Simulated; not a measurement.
# TiSe2 monolayer (1T) under biaxial strain in the plane of the sheet

Wanted: the shifts of the zone-centre modes of TiSe2 monolayer (1T) with strain.

Calculated with an electronic-structure code; DFT PBEsol, scalar-relativistic, plane waves, PAW; PAW set soft_1.

## 1. The structure

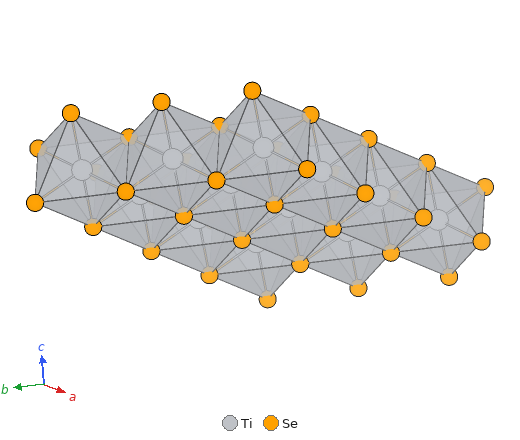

The cell as given, from a free direction (titanium light grey, selenium orange). 3×2×1 cells are drawn. Some periodic images of atoms are drawn too.

The cell holds 3 atoms: 1 Ti and 2 Se. Its edges and angles: a = 3.500 Å, b = 3.500 Å, c = 29.927 Å, α = 90.0°, β = 90.0°, γ = 120.0°. Vacuum lies along c. The height across the vacuum is the one that the program set for its solve, not the one typed.

## 2. Bringing the structure to rest

The cell and atoms are relaxed, since residual forces and stress would shift the frequencies. The program lengthens the typed cell of 20.0 Å along the normal to 29.9 Å, as its cut-off of the electrostatics needs, and moves no atom.

input.yaml

```yaml
crystal:
  lattice:
    - [3.5, 0.0, 0.0]
    - [-1.75, 3.03109, 0.0]
    - [0.0, 0.0, 20.0]
  atoms:
    - { symbol: Ti, position: [0.0, 0.0, 0.5] }
    - { symbol: Se, position: [0.333333, 0.666667, 0.57659] }
    - { symbol: Se, position: [0.666667, 0.333333, 0.42341] }
  periodic: [true, true, false]
kpoints:
  mp_grid: { grid: [15, 15, 1] }
hamiltonian:
  xc: pbesol
  pseudopotentials: { kind: paw, paw: { folder: soft_1 }, xc_functional: pbe }
scf:
  occupations: { method: gaussian, width: 0.1 }
output:
  forces: true
  stress: true
  eigenvalues: true
relax:
  adjacent_minimum: "off"
  f_tol: 0.005
  max_steps: 80
  cell: { stress_2d_tol: 0.02 }
```

Command:

```
> dft run input.yaml --threads 4 --pin off --max-ram 16384MiB --backend cpu --events-out ev --progress --plain --runs-dir out
```

Numbers of over 12 decimals in the logs are rounded to 6 here.

The program printed:

```text
Warning: crystal.periodic: the lattice vector that does not repeat stood 0.000° off the slab's normal, 20.000 Å along it as the deck builds it. The run solves the slab on a vector along the normal, 29.927 Å long, with every atom where it was (on the deck's vector they left 16.94 Å outside them, and the widest stretch free of ions among them is 1.53 Å). A fractional position that the run reports is one of the run's ce [...]
Warning: the atoms were moved onto the symmetric positions of the space group found under crystal.symmetry.tolerance 1.0e-5 (fractional; no operation is sought that the atoms, as they stand in a round, miss by more than twice it, and no atom is moved by as much as it), and the run uses the moved positions. Before a round's move an operation carried an atom to 3.50e-6 Å from where it should land, the largest such dist [...]
crystal.periodic: the lattice vector that does not repeat stood 0.000° off the slab's normal, 20.000 Å along it as the deck builds it. The run solves the slab on a vector along the normal, 29.927 Å long, with every atom where it was (on the deck's vector they left 16.94 Å outside them, and the widest stretch free of ions among them is 1.53 Å). A fractional position that the run reports is one of the run's cell, which [...]
Engine: dft, aarch64-unknown-linux-gnu
Pseudopotentials: kind: paw
Pseudopotential: Ti, paw, valence charge 12, recommended cutoff 420 eV (normal), soft_1/Ti.paw
Pseudopotential: Se, paw, valence charge 16, recommended cutoff 420 eV (normal), soft_1/Se.paw
Functional definition: PBEsol
  exchange = pbesol_x
  correlation = pbesol_c
Crystal: 3 atoms, lattice volume = 317.492 Å³
Basis set: ecut = 420 eV, 6179 PW (Γ), exchange–correlation on 48×48×432 points (8 copies of the dense FFT grid, shifted against one another)
Bands: 27, of which v1, the nominal top of the filled ones, is band 22 counted from 1 (21 counted from 0)
Symmetry: 12 space group operations
Space group: P-3m1 (ITA 164), of the structure as read, at distance tolerance 6.8e-5 Å
k-points: 27 of 225
Non-local potential: Ti, projectors of the file, l = 0: 3, l = 1: 2, l = 2: 3, l = 3: 1
Non-local potential: Se, projectors of the file, l = 0: 2, l = 1: 2, l = 2: 3, l = 3: 1
PAW form: soft (Blöchl's): semilocal exchange-correlation on the pseudo side does not see the compensation charge
PAW frozen core: Ti, regenerated for the run's functional, and the local potential with it (the file was generated under x = pbe(κ = 0.804, μ = 0.219515), c = pbe(β = 0.066725))
PAW frozen core: Se, regenerated for the run's functional, and the local potential with it (the file was generated under x = pbe(κ = 0.804, μ = 0.219515), c = pbe(β = 0.066725))
PAW one-centre angular grid: Ti, 590 points (default); XC on 64 Gauss nodes
PAW one-centre angular grid: Se, 590 points (default); XC on 64 Gauss nodes
Initial density: superposition of atomic densities (neutral atoms: chi_scale 0, normalization atom)
Initial wavefunctions: pseudopotential atomic-orbital guess
Functional: x = pbesol(κ = 0.804, μ = 0.123457), c = pbesol(β = 0.046)
SCF iter   1: F=—  HF=-13326.245733 eV  |F-HF|=—  |Δ(HF+E_count)|=         —  Δρ=2.31e-2  dr2=2.08e0  ethr=3.10e-3  ⟨swp⟩=12.3  Hψ=4410  notcnv=0
preconditioner: auto → LDOS  [insulator: Δε(μ)=0.215 eV  Ē_g=7.693 eV  σ=0.100 eV  W_gap=0.74  n_scr=18 (ndim 8)  ℏωp=8.3 eV  f_vac=0.766  D(μ)=0.39/eV (n_scr^D=4)  ε∞_Penn≈2.2  β→1.0]
SCF iter   2: F=—  HF=-13326.990190 eV  |F-HF|=—  |Δ(HF+E_count)|=   7.44e-1  Δρ=4.10e-2  dr2=6.94e0  ethr=3.10e-3  ⟨swp⟩=4.5  Hψ=2041  notcnv=0  defer=19  recentre
SCF iter   3: F=—  HF=-13325.745546 eV  |F-HF|=—  |Δ(HF+E_count)|=    1.24e0  Δρ=1.05e-2  dr2=5.11e-1  ethr=3.10e-3  ⟨swp⟩=4.0  Hψ=1825  notcnv=0  defer=19
SCF iter   4: F=—  HF=-13325.677227 eV  |F-HF|=—  |Δ(HF+E_count)|=   6.83e-2  Δρ=2.62e-3  dr2=2.36e-2  ethr=1.16e-3  ⟨swp⟩=3.0  Hψ=1288  notcnv=0  defer=18
SCF iter   5: F=—  HF=-13325.669978 eV  |F-HF|=—  |Δ(HF+E_count)|=   7.25e-3  Δρ=2.95e-4  dr2=1.26e-4  ethr=5.37e-5  ⟨swp⟩=3.0  Hψ=1249  notcnv=0  defer=18
SCF iter   6: F=—  HF=-13325.670002 eV  |F-HF|=—  |Δ(HF+E_count)|=   2.40e-5  Δρ=3.77e-5  dr2=1.09e-5  ethr=2.86e-7  ⟨swp⟩=4.0  Hψ=1666  notcnv=0  defer=18
SCF iter   7: F=—  HF=-13325.670049 eV  |F-HF|=—  |Δ(HF+E_count)|=   4.70e-5  Δρ=1.21e-5  dr2=6.51e-7  ethr=2.48e-8  ⟨swp⟩=3.0  Hψ=1433  notcnv=0  defer=18
iter 8 did not close the SCF: its close was put off until two iterations running show no level that it waits for move by more than its bar (scf_convergence_deferred on its scf_iter line)
SCF iter   8: F=-13325.670050 eV  HF=-13325.670050 eV  |F-HF|=4.09e-8  |Δ(HF+E_count)|=   5.00e-7  Δρ=2.81e-6  dr2=3.25e-8  ethr=2.27e-10  ⟨swp⟩=15.4  Hψ=4444  notcnv=0
iter 9 did not close the SCF: its close was put off until two iterations running show no level that it waits for move by more than its bar (scf_convergence_deferred on its scf_iter line)
SCF iter   9: F=-13325.670050 eV  HF=-13325.670050 eV  |F-HF|=9.30e-9  |Δ(HF+E_count)|=   5.92e-8  Δρ=4.45e-7  dr2=6.44e-10  ethr=7.39e-11  ⟨swp⟩=3.0  Hψ=2864  notcnv=0
SCF iter  10: F=-13325.670050 eV  HF=-13325.670050 eV  |F-HF|=8.55e-10  |Δ(HF+E_count)|=   8.72e-9  Δρ=7.41e-8  dr2=2.34e-11  ethr=1.46e-12  ⟨swp⟩=2.2  Hψ=1887  notcnv=0
SCF 1 converged in 10 iterations: F = -13325.670050 eV  dr2 = 2.34e-11
  greatest PAW one-centre occupation: 1.000 electrons in one spin orbital (limit 2), on the Se atom at site 2 (counted from 0), in its partial waves of l = 2
relax step   1: F+E_penalty+E_count = -13325.67005005 eV  Δ(F+E_penalty+E_count) = +0.000e0 eV  max|allowed force component| = 5.214e-2 eV/Å  Δτ_max = 0.0000 Å  P = -0.640 N/m  Ω = 317.492 Å³  fix = [c, alpha, beta]  reactions: c -0.000 N/m  (10 SCF iters, dr2 threshold 1.00e-7 eV, accepted)
Crystal: 3 atoms, lattice volume = 311.989 Å³
Basis set: ecut = 420 eV, 6071 PW (Γ), exchange–correlation on 48×48×432 points (8 copies of the dense FFT grid, shifted against one another)
Initial density: handed on by an earlier stage of this run
Initial wavefunctions: those handed on with the density
iter 1 solved again at ethr=4.19e-6 eV; its pass at ethr=3.10e-3 eV (dr2=1.84e-3 eV) is discarded
SCF iter   1: F=—  HF=-13325.675085 eV  |F-HF|=—  |Δ(HF+E_count)|=         —  Δρ=6.61e-4  dr2=2.01e-3  ethr=4.19e-6  ⟨swp⟩=3.0  Hψ=4697  notcnv=0
preconditioner: auto → LDOS  [metal: Δε(μ)=0.103 eV  Ē_g=7.194 eV  σ=0.100 eV  W_gap=0.47  n_scr=18 (ndim 8)  ℏωp=8.4 eV  f_vac=0.771  D(μ)=0.85/eV (n_scr^D=6)  β→1.0]
[...]
SCF iter   6: F=-13325.674791 eV  HF=-13325.674791 eV  |F-HF|=4.25e-8  |Δ(HF+E_count)|=   1.69e-7  Δρ=1.79e-6  dr2=1.24e-8  ethr=6.82e-10  ⟨swp⟩=5.7  Hψ=2666  notcnv=0
SCF 2 converged in 6 iterations: F = -13325.674791 eV  dr2 = 1.24e-8
relax step   2: F+E_penalty+E_count = -13325.67479059 eV  Δ(F+E_penalty+E_count) = -4.741e-3 eV  max|allowed force component| = 8.228e-2 eV/Å  Δτ_max = 0.0257 Å  P = -0.281 N/m  Ω = 311.989 Å³  energy of the carried Pulay correction = +1.541e-4 eV  fix = [c, alpha, beta]  reactions: c -0.000 N/m  (6 SCF iters, dr2 threshold 3.00e-7 eV, accepted)
Crystal: 3 atoms, lattice volume = 311.474 Å³
iter 1 solved again at ethr=1.70e-6 eV; its pass at ethr=3.10e-3 eV (dr2=7.47e-4 eV) is discarded
SCF iter   1: F=—  HF=-13325.675513 eV  |F-HF|=—  |Δ(HF+E_count)|=         —  Δρ=2.85e-4  dr2=7.42e-4  ethr=1.70e-6  ⟨swp⟩=2.3  Hψ=3672  notcnv=0
preconditioner: auto → LDOS  [metal: Δε(μ)=0.102 eV  Ē_g=7.215 eV  σ=0.100 eV  W_gap=0.46  n_scr=18 (ndim 8)  ℏωp=8.4 eV  f_vac=0.772  D(μ)=0.84/eV (n_scr^D=6)  β→1.0]
SCF iter   2: F=—  HF=-13325.675651 eV  |F-HF|=—  |Δ(HF+E_count)|=   1.38e-4  Δρ=4.78e-4  dr2=2.14e-3  ethr=1.69e-6  ⟨swp⟩=3.0  Hψ=1028  notcnv=0  recentre
SCF iter   3: F=—  HF=-13325.675428 eV  |F-HF|=—  |Δ(HF+E_count)|=   2.23e-4  Δρ=3.57e-5  dr2=1.04e-5  ethr=1.69e-6  ⟨swp⟩=2.5  Hψ=952  notcnv=0
SCF iter   4: F=—  HF=-13325.675475 eV  |F-HF|=—  |Δ(HF+E_count)|=   4.74e-5  Δρ=7.87e-6  dr2=4.43e-7  ethr=2.37e-8  ⟨swp⟩=3.1  Hψ=1187  notcnv=0
iter 5 did not close the SCF: its close was put off until two iterations running show no level that it waits for move by more than its bar (scf_convergence_deferred on its scf_iter line)
SCF iter   5: F=-13325.675475 eV  HF=-13325.675475 eV  |F-HF|=7.28e-8  |Δ(HF+E_count)|=   3.81e-9  Δρ=3.75e-6  dr2=5.03e-8  ethr=6.82e-10  ⟨swp⟩=11.2  Hψ=4198  notcnv=0
SCF iter   6: F=-13325.675475 eV  HF=-13325.675475 eV  |F-HF|=1.55e-8  |Δ(HF+E_count)|=   7.69e-8  Δρ=1.08e-6  dr2=5.89e-9  ethr=1.14e-10  ⟨swp⟩=2.9  Hψ=2651  notcnv=0
SCF 3 converged in 6 iterations: F = -13325.675475 eV  dr2 = 5.89e-9
relax step   3: F+E_penalty+E_count = -13325.67547530 eV  Δ(F+E_penalty+E_count) = -6.847e-4 eV  max|allowed force component| = 1.150e-2 eV/Å  Δτ_max = 0.0052 Å  P = -0.052 N/m  Ω = 311.474 Å³  energy of the carried Pulay correction = +1.687e-4 eV  fix = [c, alpha, beta]  reactions: c -0.000 N/m  (6 SCF iters, dr2 threshold 3.00e-7 eV, accepted)
[...]
relax step   4: F+E_penalty+E_count = -13325.67549813 eV  Δ(F+E_penalty+E_count) = -2.283e-5 eV  max|allowed force component| = 1.191e-4 eV/Å  Δτ_max = 0.0006 Å  P = +0.001 N/m  Ω = 311.273 Å³  energy of the carried Pulay correction = +1.743e-4 eV  fix = [c, alpha, beta]  reactions: c +0.000 N/m  (5 SCF iters, dr2 threshold 8.27e-9 eV, accepted)
Initial wavefunctions: pseudopotential atomic-orbital guess (no wavefunctions were taken with the density)
iter 1 solved again at ethr=1.60e-6 eV; its pass at ethr=3.10e-3 eV (dr2=7.04e-4 eV) is discarded
SCF iter   1: F=—  HF=-13325.675274 eV  |F-HF|=—  |Δ(HF+E_count)|=         —  Δρ=9.00e-6  dr2=8.57e-8  ethr=1.60e-6  ⟨swp⟩=5.0  Hψ=6321  notcnv=0
eigensolver tolerance schedule: the retry pair's looser diagonalisation over-reported the residual by 8219.29 of it (diagonalisation noise at an unbounded share of the residual, at the tolerance the schedule requests for it); recorded, not acted on — ethr = c·dr2/N_el stays at c = 1.0e-1
preconditioner: auto → LDOS  [metal: Δε(μ)=0.103 eV  Ē_g=7.227 eV  σ=0.100 eV  W_gap=0.46  n_scr=18 (ndim 8)  ℏωp=8.4 eV  f_vac=0.772  D(μ)=0.84/eV (n_scr^D=6)  β→1.0]
SCF iter   2: F=—  HF=-13325.675322 eV  |F-HF|=—  |Δ(HF+E_count)|=   4.79e-5  Δρ=8.14e-6  dr2=2.52e-7  ethr=1.95e-10  ⟨swp⟩=5.0  Hψ=2380  notcnv=0
SCF iter   3: F=—  HF=-13325.675321 eV  |F-HF|=—  |Δ(HF+E_count)|=   9.27e-8  Δρ=2.08e-6  dr2=1.68e-8  ethr=1.95e-10  ⟨swp⟩=3.0  Hψ=1441  notcnv=0
SCF iter   4: F=—  HF=-13325.675321 eV  |F-HF|=—  |Δ(HF+E_count)|=   1.45e-8  Δρ=4.09e-7  dr2=7.38e-10  ethr=3.81e-11  ⟨swp⟩=4.0  Hψ=1592  notcnv=0
SCF iter   5: F=—  HF=-13325.675321 eV  |F-HF|=—  |Δ(HF+E_count)|=   1.61e-9  Δρ=1.75e-7  dr2=2.65e-10  ethr=1.68e-12  ⟨swp⟩=3.0  Hψ=1519  notcnv=0
SCF iter   6: F=—  HF=-13325.675321 eV  |F-HF|=—  |Δ(HF+E_count)|=  5.53e-10  Δρ=4.44e-8  dr2=9.15e-12  ethr=1.00e-12  ⟨swp⟩=2.0  Hψ=896  notcnv=0
SCF iter   7: F=-13325.675321 eV  HF=-13325.675321 eV  |F-HF|=3.27e-11  |Δ(HF+E_count)|=  4.37e-11  Δρ=1.04e-8  dr2=6.02e-13  ethr=1.00e-12  ⟨swp⟩=11.1  Hψ=4163  notcnv=0
SCF 5 converged in 7 iterations: F = -13325.675321 eV  dr2 = 6.02e-13
relax step   5: F+E_penalty+E_count = -13325.67532149 eV  Δ(F+E_penalty+E_count) = +1.766e-4 eV  max|allowed force component| = 1.980e-4 eV/Å  Δτ_max = 0.0000 Å  P = +0.002 N/m  Ω = 311.273 Å³  fix = [c, alpha, beta]  reactions: c +0.000 N/m  stress off target by 2.06e-3 N/m on what of the cell is left free  SCF on the basis re-selected at this cell (its energy is not comparable with the rows above)  (7 SCF iters)
basis re-selected at this cell: Δ(F+E_penalty+E_count) = +1.766e-4 eV, ΔP = +0.001 N/m vs the last step (what re-selecting the basis moved, of the pressure what is left beyond the Pulay correction that the steps carried, after the strain that the cell walked since its last selection, with what the two solves' SCF thresholds leave and, on support functions, any second-order correction that the steps lacked; it is no m [...]
SCF converged after 7 iterations
Free energy (F): -13325.675321 eV
Harris-Foulkes:  -13325.675321 eV  (|F-HF|=3.27e-11)
Internal energy: -13325.671133 eV  (E = F + TS)
E sigma→0 (E₀):  -13325.673227 eV
Entropy (-TS):   -0.004188 eV (-1.396 meV/atom)
Fermi energy:    -5.335398 eV
--- Per-component energies (eV) ---
  E_band       = -1578.092636
  E_kinetic    = 501.822096
  E_local      = -104840.518004  (includes V_loc(G=0)·N_el)
  E_nonlocal   = -644.623448
  E_hartree    = 52140.924153
  E_xc         = -284.920885
  E_vxc        = -326.279910  (∫ρ·V_xc dr)
  E_paw        = -5188.893223  (= ΣΔE_a)
  E_vpaw       = -550.341007  (= ΣTr[D̂ρ^β])
  E_aug_tail   = -0.000789  (compensation charges beyond the density's cutoff)
  E_ewald      = 44988.382678
  E_core_change = 2.156288  (= ΣΔE_core)
  E_smearing   = -0.004188  (= −TS)
  E_closure    = -0.000000  (closes the sum)
  Σ components = -13325.675321   (vs F -13325.675321, Δ=0.00e0)
--- Forces (eV/Å), atoms counted from 1 ---
  atom   1  Ti     0.00000000     0.00000000     0.00000000
  atom   2  Se     0.00000000    -0.00000000     0.00019805
  atom   3  Se     0.00000000     0.00000000    -0.00019805
  max |Σ_I F_I| component: 4.63e-18 eV/Å
--- 2D stress c σ (N/m, compression-positive) ---
        0.002063       0.000000      -0.000000
        0.000000       0.002063      -0.000000
       -0.000000      -0.000000       0.000000
  P = ½ c Tr σ = 0.0021 N/m
--- Band table (eV; the first three rows and the last of 27) ---
  k-point 0: bands = [... 18 lower, -7.4377, -6.8557, -4.7918, -4.7918, -4.6580, -4.6580, -4.5224, -1.5968, ... 1 higher]
  k-point 1: bands = [... 18 lower, -7.4236, -6.6353, -5.4065, -5.1775, -4.6676, -4.3005, -4.2193, -1.8907, ... 1 higher]
  k-point 2: bands = [... 18 lower, -7.3906, -6.4348, -6.3068, -5.5959, -4.7484, -3.9740, -3.9716, -2.3904, ... 1 higher]
  k-point 26: bands = [... 18 lower, -9.4020, -8.1136, -7.6407, -7.6407, -4.0358, -3.7716, -3.7716, -2.2153, ... 1 higher]
--- Relaxed structure (4 steps of the walk, 4 accepted, 1 SCFs on fresh bases) ---
  F+E_penalty+E_count = -13325.67532149 eV   max|allowed force component| = 1.980e-4 eV/Å   (the final SCF, on the basis selected at the relaxed cell)
  cell:  # Å, volume = 311.2734 Å³
    - [3.465554, 0, 0]
    - [-1.732777, 3.001257, 0]
    - [0, 0, 29.927200]
  atoms:
    - { symbol: Ti, position: [0, 0, 0.334144] }
    - { symbol: Se, position: [0.333333, 0.666667, 0.385993] }
    - { symbol: Se, position: [0.666667, 0.333333, 0.282295] }
```

Run time: 36 s. Hardware: 4 threads of Arm Neoverse N1, shared host; peak memory 0.75 GiB.

Relaxation path:

```csv
step,energy less that of the first step (eV),largest force component (eV/Å),volume (Å³)
1,0.0000,0.0521,317.49
2,-0.0047,0.0823,311.99
3,-0.0054,0.0115,311.47
4,-0.0054,0.0001,311.27
5*,-0.0053,0.0002,311.27
```

Relaxation steps marked * repeat the geometry before them on a plane-wave basis chosen anew for their cell, so energy and pressure can jump there.

The run keeps the 12 symmetry operations that it works with, so distortions that break them were not tested.

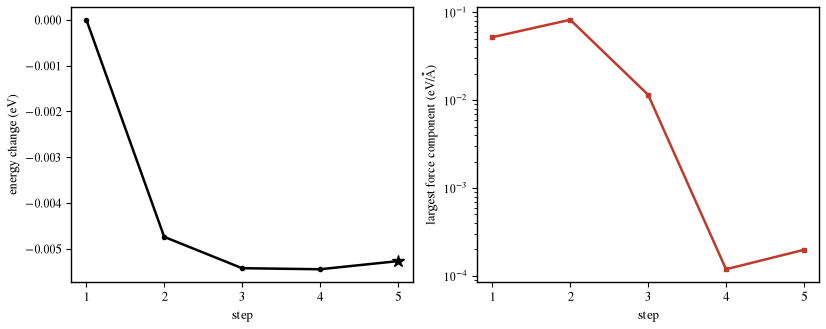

Energy and largest force along the relaxation. Stars mark steps on a basis chosen anew.

```csv
cell as run,before,after,change
a (Å),3.500,3.466,-1.0 %
b (Å),3.500,3.466,-1.0 %
```

The atoms that moved most (Å, along periodic axes as changes of fractional coordinates times the final cell, across vacuum about the mean position):

```
atom     dx     dy      dz  length
 Se3  0.000  0.000  -0.020   0.020
 Se2  0.000  0.000   0.020   0.020
```

Final coordinates:

```
Ti Se
1.0
     3.46555    0.00000    0.00000
    -1.73278    3.00126    0.00000
     0.00000    0.00000   29.92720
Ti Se
1 2
Direct
  0.00000 0.00000 0.33414
  0.33333 0.66667 0.38599
  0.66667 0.33333 0.28230
```

This step gave:

| Quantity | Value |
| --- | --- |
| gap on the k-mesh | 0 eV |
| area per atom | 3.467 Å² |

The relaxation ends with a largest force component of 2.0e-4 eV/Å.

## 3. Tight relaxation

Phonons need small forces and stress, so the relaxation is finished with tight tolerances on 15×15×1 k points.

input.yaml

```yaml
crystal:
  lattice:
    - [3.4655536245, 0.0, 0.0]
    - [-1.7327768122, 3.001257477, 0.0]
    - [0.0, 0.0, 29.9272]
  atoms:
    - { symbol: Ti, position: [0.0, 0.0, 0.3341441899] }
    - { symbol: Se, position: [0.3333333333, 0.6666666667, 0.3859930893] }
    - { symbol: Se, position: [0.6666666667, 0.3333333333, 0.2822952905] }
  periodic: [true, true, false]
kpoints:
  mp_grid: { grid: [15, 15, 1] }
hamiltonian:
  xc: pbesol
  pseudopotentials: { kind: paw, paw: { folder: soft_1 }, xc_functional: pbe }
scf:
  occupations: { method: methfessel_paxton, width: 0.2 }
output:
  forces: true
  stress: true
  eigenvalues: true
  write_density: true
  write_potential: true
  elf: true
  volumetric_format: npy
relax:
  adjacent_minimum: "off"
  f_tol: 0.001
  max_steps: 60
  cell: { stress_2d_tol: 0.002 }
```

The program printed:

```text
[...]
Crystal: 3 atoms, lattice volume = 311.273 Å³
Basis set: ecut = 420 eV, 6059 PW (Γ), exchange–correlation on 48×48×432 points (8 copies of the dense FFT grid, shifted against one another)
Bands: 27, of which v1, the nominal top of the filled ones, is band 22 counted from 1 (21 counted from 0)
Symmetry: 12 space group operations
[...]
k-points: 27 of 225
[...]
--- Relaxed structure (4 steps of the walk, 4 accepted, 1 SCFs on fresh bases) ---
[...]
cell:  # Å, volume = 311.3572 Å³
    - [3.466020, -2.8871499110962743e-11, 0]
    - [-1.733010, 3.001661, 0]
    - [0, 0, 29.9272]
  atoms:
    - { symbol: Ti, position: [0, 0, 0.3341441899] }
    - { symbol: Se, position: [0.333333, 0.666667, 0.385977] }
    - { symbol: Se, position: [0.666667, 0.333333, 0.282312] }
[key lines of the parts left out:]
SCF converged after 8 iterations
Free energy (F): -13325.672646 eV
Fermi energy:    -5.320412 eV
P = ½ c Tr σ = 0.0001 N/m
```

Elapsed: 37 s, on 4 threads; peak memory 0.75 GiB.

Little changed from the start: no atom moved by 0.005 Å and no cell edge by 0.1 %.

This step gave:

```
area per atom : 3.468 Å²
```

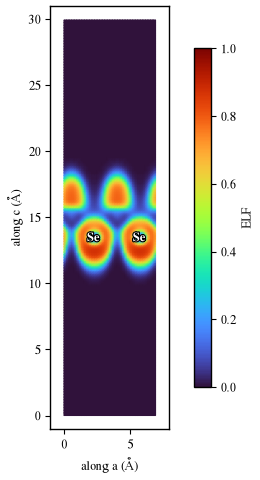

ELF in the ac plane at fractional y = 0.333, with atoms of Se within 0.2 Å of it. It is the smooth field of the valence electrons, not physical close to the nuclei.

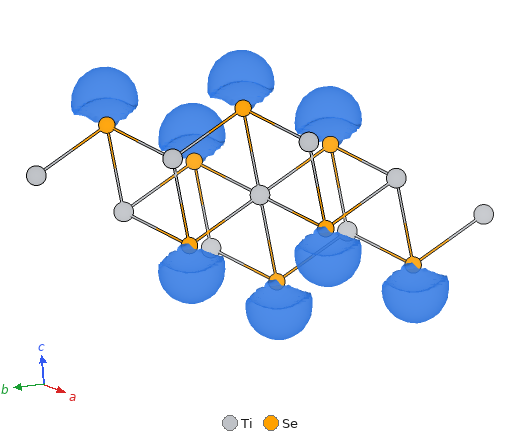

Surface of ELF = 0.8. 2×2×1 cells are drawn.

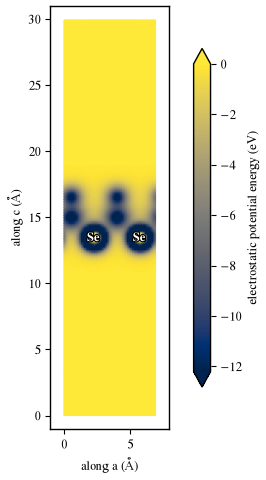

Electrostatic potential energy in the ac plane at fractional y = 0.333, with atoms of Se within 0.2 Å of it. With pseudopotentials it is smooth inside the atoms' cores, unlike the true potential.

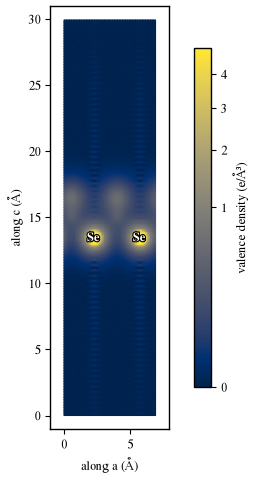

Valence density in the ac plane at fractional y = 0.333, with atoms of Se within 0.2 Å of it. It is the smooth field of the valence electrons, not physical close to the nuclei. The colour scale is stretched toward low values.

The largest force component left is 0.0094 meV/Å, within the tolerances set.

[end of part 1 of 2]

[Logs are printed without paths, hosts, clocks, repeated set-up lines and the standing remarks that a program may print on its own settings, such as how far it seeks lower states.]

[Hosts, paths, dates, database ids (printed as entryN), source tags and the programs' standing remarks are cut or masked in the printed files.]
